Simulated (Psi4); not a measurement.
# BH2Cl: single-point calculation

- system: BH2Cl, SMILES [H]B([H])Cl
- method: MP2/def2-SVP, RHF (Psi4 1.11)

The geometry comes from this level: GFN2-xTB.

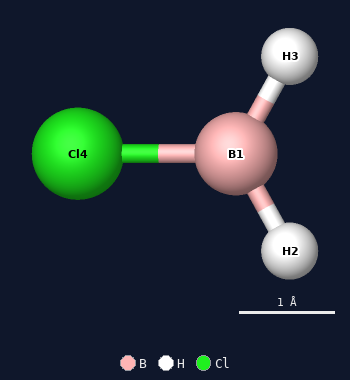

The input geometry (ball-and-stick view, seen on its broad side; atoms are numbered from 1 in the order of the input). Bond lengths as drawn: B–Cl 1.67 Å and B–H 1.17 Å.

Input (job.in)
```
memory 1.6 GB

molecule geom {
  0 1
  B      0.069310     0.114420    -0.000410
  H      1.240090     0.070720     0.015540
  H     -0.512130     1.131590    -0.018950
  Cl    -0.797280    -1.316740     0.003830
  symmetry c1
}

set {
  basis           def2-SVP
  reference       rhf
  puream          true
  e_convergence   1e-09
  d_convergence   1e-08
  scf_type        pk
  num_frozen_docc 6
  mp2_type        conv
}

e, wfn = energy('mp2', return_wfn=True)
```

Launch command:
```bash
psi4 -n 1 job.in job.out
```

The program's output
```
Psi4 1.11 release

   => Loading Basis Set <=

    Name: DEF2-SVP
    Role: ORBITAL
    Keyword: BASIS

         ---------------------------------------------------------
                                   SCF
                              RHF Reference
                        1 Threads,   1525 MiB Core
         ---------------------------------------------------------

  ==> Geometry <==

    Molecular point group: c1
    Full point group: C1

    Geometry (in Angstrom), charge = 0, multiplicity = 1:

       Center              X                  Y                   Z               Mass
    ------------   -----------------  -----------------  -----------------  -----------------
         B            0.619032071289     1.022318038640    -0.003034926260    11.009305360000
         H            1.789812071289     0.978618038640     0.012915073740     1.007825032230
         H            0.037592071289     2.039488038640    -0.021574926260     1.007825032230
         CL          -0.247557928711    -0.408841961360     0.001205073740    34.968852682000

  Running in c1 symmetry.

  Rotational constants: A =      7.97098  B =      0.56218  C =      0.52514 [cm^-1]
  Rotational constants: A = 238963.97126  B =  16853.70682  C =  15743.35578 [MHz]
  Nuclear repulsion =   38.958045577157094

  Charge       = 0
  Multiplicity = 1
  Electrons    = 24
  Nalpha       = 12
  Nbeta        = 12

  ==> Algorithm <==

  SCF Algorithm Type is PK.
  DIIS enabled.
  MOM disabled.
  Fractional occupation disabled.
  Guess Type is SAD.
  Energy threshold   = 1.00e-09
  Density threshold  = 1.00e-08
  Integral threshold = 1.00e-12

  ==> Primary Basis <==

  Basis Set: DEF2-SVP
    Blend: DEF2-SVP
    Number of shells: 20
    Number of basis functions: 42
    Number of Cartesian functions: 44
    Spherical Harmonics?: true
    Max angular momentum: 2

  ==> Integral Setup <==

  Using in-core PK algorithm.
   Calculation information:
      Number of atoms:                   4
      Number of AO shells:              20
      Number of primitives:             40
      Number of atomic orbitals:        44
      Number of basis functions:        42

      Integral cutoff                 1.00e-12
      Number of threads:                 1

  Performing in-core PK
  Using 816312 doubles for integral storage.
  We computed 22059 shell quartets total.
  Whereas there are 22155 unique shell quartets.

  ==> DiskJK: Disk-Based J/K Matrices <==

    J tasked:                  Yes
    K tasked:                  Yes
    wK tasked:                  No
    Memory [MiB]:             1144
    Schwarz Cutoff:          1E-12

  Minimum eigenvalue in the overlap matrix is 1.7590928228E-02.
  Reciprocal condition number of the overlap matrix is 4.2965713117E-03.
    Using symmetric orthogonalization.

  ==> Pre-Iterations <==

  SCF Guess: Superposition of Atomic Densities via on-the-fly atomic UHF (no occupation information).

   -------------------------
    Irrep   Nso     Nmo
   -------------------------
     A         42      42
   -------------------------
    Total      42      42
   -------------------------

  ==> Iterations <==

                        Total Energy        Delta E     RMS |[F,P]|

   @RHF iter SAD:  -484.78131273346298   -4.84781e+02   0.00000e+00
   @RHF iter   1:  -485.19206627300423   -4.10754e-01   2.26735e-03 ADIIS/DIIS
   @RHF iter   2:  -485.20030868463948   -8.24241e-03   5.88662e-04 ADIIS/DIIS
   @RHF iter   3:  -485.20119547570278   -8.86791e-04   1.64705e-04 ADIIS/DIIS
   @RHF iter   4:  -485.20126301224980   -6.75365e-05   5.12628e-05 DIIS
   @RHF iter   5:  -485.20127150558278   -8.49333e-06   1.76477e-05 DIIS
   @RHF iter   6:  -485.20127239361307   -8.88030e-07   3.28153e-06 DIIS
   @RHF iter   7:  -485.20127242155479   -2.79417e-08   6.62657e-07 DIIS
   @RHF iter   8:  -485.20127242241063   -8.55835e-10   1.02650e-07 DIIS
   @RHF iter   9:  -485.20127242243558   -2.49543e-11   1.44216e-08 DIIS
   @RHF iter  10:  -485.20127242243598   -3.97904e-13   2.57718e-09 DIIS
  Energy and wave function converged.

  ==> Post-Iterations <==

    Orbital Energies [Eh]
    ---------------------

    Doubly Occupied:

       1A   -104.799607     2A    -10.565973     3A     -8.040541
       4A     -8.038418     5A     -8.037552     6A     -7.658354
       7A     -1.129044     8A     -0.701978     9A     -0.570764
      10A     -0.551667    11A     -0.493894    12A     -0.433357

    Virtual:

      13A      0.083189    14A      0.237135    15A      0.261798
      16A      0.317717    17A      0.324042    18A      0.393323
      19A      0.455037    20A      0.476938    21A      0.765815
      22A      0.817627    23A      0.876522    24A      0.901387
      25A      0.987503    26A      1.012805    27A      1.017761
      28A      1.123557    29A      1.162099    30A      1.169706
      31A      1.306590    32A      1.505715    33A      1.552591
      34A      1.594481    35A      1.613223    36A      1.841450
      37A      2.008507    38A      2.143854    39A      2.174192
      40A      2.431832    41A      2.908873    42A      2.951433

    Final Occupation by Irrep:
              A
    DOCC [    12 ]
    NA   [    12 ]
    NB   [    12 ]

  @RHF Final Energy:  -485.20127242243598

   => Energetics <=

    Nuclear Repulsion Energy =             38.9580455771570939
    One-Electron Energy =                -746.2763339453836124
    Two-Electron Energy =                 222.1170159457905697
    Total Energy =                       -485.2012724224359204

Computation Completed

Properties will be evaluated at   0.000000,   0.000000,   0.000000 [a0]

Properties computed using the SCF density matrix

 Multipole Moments:

 ------------------------------------------------------------------------------------
     Multipole            Electronic (a.u.)      Nuclear  (a.u.)        Total (a.u.)
 ------------------------------------------------------------------------------------

 L = 1.  Multiply by 2.5417464519 to convert [e a0] to [Debye]
 Dipole X            :         -1.2457600            1.3494151            0.1036551
 Dipole Y            :         -2.0576120            2.2287107            0.1710987
 Dipole Z            :          0.0057277           -0.0063272           -0.0005995
 Magnitude           :                                                    0.2000488

 ------------------------------------------------------------------------------------

	total time  =          1 seconds =       0.02 minutes
 MINTS: Wrapper to libmints.

   Calculation information:
      Number of threads:                 1
      Number of atoms:                   4
      Number of AO shells:              20
      Number of SO shells:              20
      Number of primitives:             40
      Number of atomic orbitals:        44
      Number of basis functions:        42

      Number of irreps:                  1
      Integral cutoff                 1.00e-12
      Number of functions per irrep: [  42 ]

 OEINTS: Overlap, kinetic, potential, dipole, and quadrupole integrals
         stored in file 35.

      Computing two-electron integrals...done
      Computed 388173 non-zero two-electron integrals.
        Stored in file 33.

  Module OCC Options:
  ----------------------------------------------------------------------------
  ACTIVE                        => (empty)
  BASIS_RELATIVISTIC            => (empty)
  BENCH                         => (empty)
  CACHELEVEL                    => (empty)
  CCL_ENERGY                    => (empty)
  CC_MAXITER                    => (empty)
  CC_TYPE                       => (empty)
  CEPA_OS_SCALE                 => (empty)
  CEPA_SOS_SCALE                => (empty)
  CEPA_SS_SCALE                 => (empty)
  CEPA_TYPE                     => (empty)
  CI_TYPE                       => (empty)
  CUBEPROP_BASIS_FUNCTIONS      => (empty)
  CUBEPROP_FILEPATH             => (empty)
  CUBEPROP_ISOCONTOUR_THRESHOLD => (empty)
  CUBEPROP_ORBITALS             => (empty)
  CUBEPROP_TASKS                => (empty)
  CUBIC_BASIS_TOLERANCE         => (empty)
  CUBIC_BLOCK_MAX_POINTS        => (empty)
  CUBIC_GRID_OVERAGE            => (empty)
  CUBIC_GRID_SPACING            => (empty)
  CUTOFF                        => (empty)
  DDX                           => (empty)
  DEBUG                         => (empty)
  DERTYPE                       => (empty)
  DF_BASIS_CC                   => (empty)
  DIE_IF_NOT_CONVERGED          => (empty)
  DIIS_MAX_VECS                 => (empty)
  DIIS_MIN_VECS                 => (empty)
  DKH_ORDER                     => (empty)
  DOCC                          => (empty)
  DO_DIIS                       => (empty)
  DO_LEVEL_SHIFT                => (empty)
  DO_SCS                        => (empty)
  DO_SOS                        => (empty)
  E3_SCALE                      => (empty)
  EA_POLES                      => (empty)
  EKT_EA                        => (empty)
  EKT_IP                        => (empty)
  EP_EA_POLES                   => (empty)
  EP_IP_POLES                   => (empty)
  EP_MAXITER                    => (empty)
  EXTERNAL_POTENTIAL_SYMMETRY   => (empty)
  E_CONVERGENCE                 => 1e-09           !
  FREEZE_CORE                   => (empty)
  FREEZE_CORE_POLICY            => (empty)
  FROZEN_DOCC                   => (empty)
  FROZEN_UOCC                   => (empty)
  INTEGRAL_PACKAGE              => (empty)
  IP_POLES                      => (empty)
  LEVEL_SHIFT                   => (empty)
  LITERAL_CFOUR                 => (empty)
  LS_THC_BASIS_TOLERANCE        => (empty)
  LS_THC_DF                     => (empty)
  LS_THC_PRUNING_SCHEME         => (empty)
  LS_THC_RADIAL_POINTS          => (empty)
  LS_THC_SPHERICAL_POINTS       => (empty)
  LS_THC_S_EPSILON              => (empty)
  LS_THC_WEIGHTS_TOLERANCE      => (empty)
  MAT_NUM_COLUMN_PRINT          => (empty)
  MAX_MOGRAD_CONVERGENCE        => (empty)
  MAX_RADIAL_MOMENT             => (empty)
  MBIS_D_CONVERGENCE            => (empty)
  MBIS_MAXITER                  => (empty)
  MBIS_PRUNING_SCHEME           => (empty)
  MBIS_RADIAL_POINTS            => (empty)
  MBIS_SPHERICAL_POINTS         => (empty)
  MOGRAD_DAMPING                => (empty)
  MOLDEN_WITH_VIRTUAL           => (empty)
  MO_MAXITER                    => (empty)
  MO_READ                       => (empty)
  MO_STEP_MAX                   => (empty)
  MO_WRITE                      => (empty)
  MP2_OS_SCALE                  => (empty)
  MP2_SOS_SCALE                 => (empty)
  MP2_SOS_SCALE2                => (empty)
  MP2_SS_SCALE                  => (empty)
  MP2_TYPE                      => CONV            !
  MP_TYPE                       => (empty)
  NAT_ORBS                      => (empty)
  NUM_FROZEN_DOCC               => 6               !
  NUM_FROZEN_UOCC               => (empty)
  NUM_GPUS                      => (empty)
  OCC_ORBS_PRINT                => (empty)
  OEPROP                        => (empty)
  OPT_METHOD                    => (empty)
  ORBITAL_OPTIMIZER_PACKAGE     => (empty)
  ORB_OPT                       => FALSE           !
  ORB_RESP_SOLVER               => (empty)
  ORTH_TYPE                     => (empty)
  OS_SCALE                      => (empty)
  PARENT_SYMMETRY               => (empty)
  PCG_BETA_TYPE                 => (empty)
  PCG_CONVERGENCE               => (empty)
  PCG_MAXITER                   => (empty)
  PCM                           => (empty)
  PE                            => (empty)
  PRINT                         => (empty)
  PRINT_NOONS                   => (empty)
  PROPERTIES                    => (empty)
  PROPERTIES_ORIGIN             => (empty)
  PUREAM                        => TRUE            !
  QC_MODULE                     => (empty)
  RAS1                          => (empty)
  RAS2                          => (empty)
  RAS3                          => (empty)
  RAS4                          => (empty)
  RELATIVISTIC                  => (empty)
  RELAXED                       => (empty)
  REMP_A                        => (empty)
  RESTRICTED_DOCC               => (empty)
  RESTRICTED_UOCC               => (empty)
  RMS_MOGRAD_CONVERGENCE        => (empty)
  R_CONVERGENCE                 => (empty)
  SCF_TYPE                      => PK              !
  SCREENING                     => (empty)
  SCS_TYPE                      => (empty)
  SOCC                          => (empty)
  SOS_TYPE                      => (empty)
  SPIN_SCALE_TYPE               => NONE            !
  SS_SCALE                      => (empty)
  SYMMETRIZE                    => (empty)
  TPDM_ABCD_TYPE                => (empty)
  WFN                           => (empty)
  WFN_TYPE                      => OMP2            !
  WRITER_FILE_LABEL             => (empty)
  ZORA_BASIS_TOLERANCE          => (empty)
  ZORA_NR_DEBUG                 => (empty)
  ZORA_PRUNING_SCHEME           => (empty)
  ZORA_RADIAL_POINTS            => (empty)
  ZORA_SPHERICAL_POINTS         => (empty)

 ==============================================================================
 ==============================================================================
 ==============================================================================

                             MP2

 ==============================================================================
 ==============================================================================
 ==============================================================================

	MO spaces per irreps...

	IRREP   FC    OCC   VIR  FV
	==============================
	   A     6     6    30    0
	==============================

	Memory is   1600 MB
	Cost of iabc is      0 MB
	Cost of abcd is      0 MB
	Switching to the incore algorithm for iabc..
	Switching to the incore algorithm for abcd..

	Computing MP2 energy using SCF MOs (Canonical MP2)...
	==============================================================================
	Nuclear Repulsion Energy (a.u.)    :    38.95804557715709
	SCF Energy (a.u.)                  :  -485.20127242243598
	REF Energy (a.u.)                  :  -485.20127242243598
	Alpha-Alpha Contribution (a.u.)    :    -0.02524806752214
	Alpha-Beta Contribution (a.u.)     :    -0.17172336477231
	Beta-Beta Contribution (a.u.)      :    -0.02524806752214
	Scaled_SS Correlation Energy (a.u.):    -0.01683204501476
	Scaled_OS Correlation Energy (a.u.):    -0.20606803772678
	SCS-MP2 Total Energy (a.u.)        :  -485.42417250517752
	SOS-MP2 Total Energy (a.u.)        :  -485.42451279663999
	SCSN-MP2 Total Energy (a.u.)       :  -485.29014562011389
	SCS-MP2-VDW Total Energy (a.u.)    :  -485.44632639686671
	SOS-PI-MP2 Total Energy (a.u.)     :  -485.44168513311723
	MP2 Correlation Energy (a.u.)      :    -0.22221949981659
	MP2 Total Energy (a.u.)            :  -485.42349192225259
	==============================================================================

	total time  =          0 seconds =       0.00 minutes

    Psi4 run time: 0:00:01.02
```

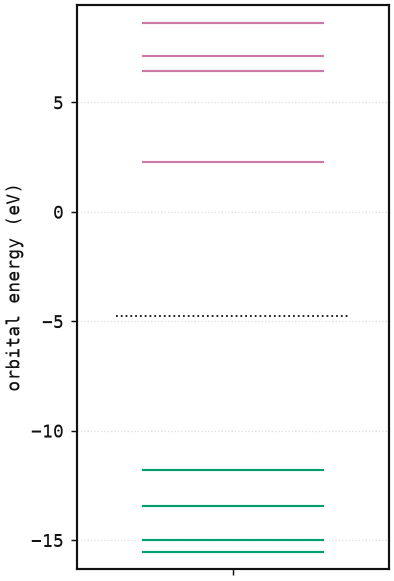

Orbital energies near the frontier (SCF reference); the dotted line parts filled from empty levels, and levels within 0.02 eV of each other stand side by side. Highest filled −11.79 eV, lowest empty 2.26 eV, 14.05 eV apart.

Results in brief

```tsv
quantity	value
outcome	converged
total energy	−485.423492 hartree
SCF energy	−485.201272 hartree
MP2 energy	−485.423492 hartree
correlation energy	−0.222219 hartree
basis functions	42
HOMO of the SCF reference	−11.79 eV
LUMO of the SCF reference	2.26 eV
hardware	1 thread of Intel Xeon @ 2.50GHz (Skylake/Cascade Lake), 16 GiB of memory available, shared host
wall time	2.3 s
peak memory	0.19 GiB
```
